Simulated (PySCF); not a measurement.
**C$_{4}$H$_{8}$GeO (SMILES [GeH3][O]C1=CCC1): density, localisation and related maps**

```tsv
atom	x (Å)	y (Å)	z (Å)
Ge	2.2979	0.4441	0.7100
O	0.6990	1.2677	0.5207
C	-0.4188	0.5455	0.4818
C	-0.7593	-0.7577	0.5671
C	-2.2321	-0.4502	0.4015
C	-1.8223	1.0506	0.3041
H	2.4753	-0.5232	-0.4717
H	2.2926	-0.3049	2.0524
H	3.3004	1.6002	0.6832
H	-0.2085	-1.6907	0.7055
H	-2.8761	-0.6882	1.2650
H	-2.7095	-0.8478	-0.5101
H	-2.1978	1.6968	1.1139
H	-2.0301	1.5343	-0.6641
```

Geometry: PBE0-D3(BJ)/def2-SVP.

These are results of CAM-B3LYP/def2-SVPD, SCF density, gas phase (PySCF), not measurements.

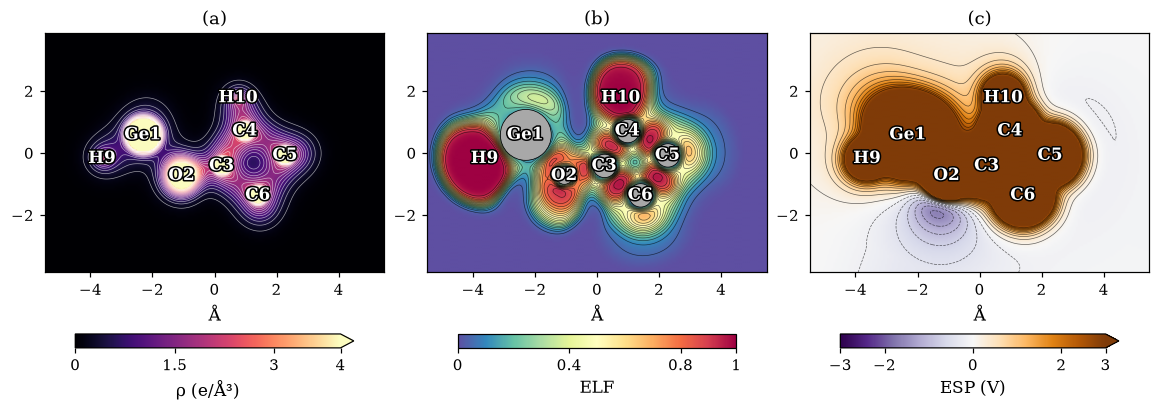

Figure 1. (a) total electron density; (b) ELF; (c) electrostatic potential on the plane of atoms O2, C3 and C6. Grey discs cover the atomic cores in the ELF map.

> What does the map show?

- The section cuts through Ge, O, C and H sites.
- C–O (1.33 Å): ρ is about 2.5 e/Å³ halfway; the ELF peaks at about 0.90 between the atoms (a polar covalent bond).
- C–C (1.35 Å): the density is about 2.2 e/Å³ at the midpoint; the ELF peaks at about 0.90 between the atoms: a covalent bond.
- Ge–O (1.81 Å): the density is about 0.89 e/Å³ at the midpoint; the ELF peaks at about 0.85 in the valence shell of O, 0.6 Å from its nucleus, and is about 0.35 at the midpoint.
- C–H (1.09 Å): the density is about 1.9 e/Å³ at the midpoint; the ELF climbs to about 1 towards the hydrogen, as it does in any bond to H: a covalent bond by its length.
- C–C (1.50 Å): the density is about 1.7 e/Å³ at the midpoint; the ELF peaks at about 0.95 between the atoms; localised, covalent bonding.
- The ELF also peaks beside O2, away from the bonds: lone-pair regions.
- In this plane, outside the dense part of the molecule, the potential is most negative (−1.6 V) near O2.

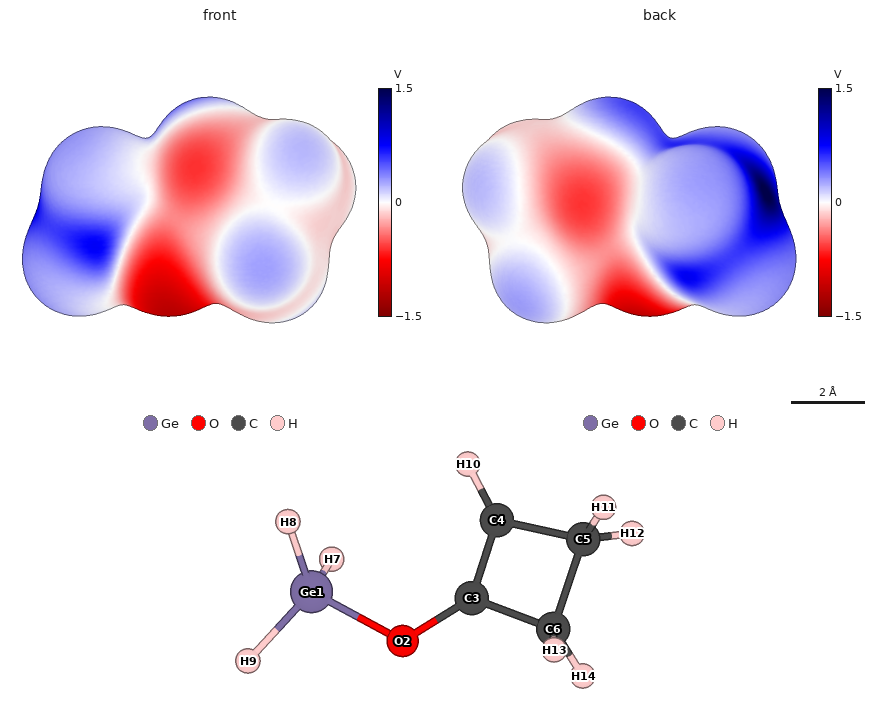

Figure 2. The molecular electrostatic potential painted on the density surface at 0.001 e/bohr³, seen from the front and from behind; red is negative and blue positive. The bare structure is drawn below in the same view.

> Describe the electrostatic potential map.

The most negative region (about −1.1 V) lies over O2, the most positive (about +1.4 V) over Ge1. O2 is a likely acceptor of a hydrogen bond.

> How polar is the molecule by this calculation?

Its dipole moment is 1.40 D.

The TDDFT CAM-B3LYP/def2-SVPD run behind this (14 atoms in its input) took 91 s on one thread of Arm Neoverse V1, with a peak memory of 1.1 GiB. The host was shared with other jobs, which can slow a run.
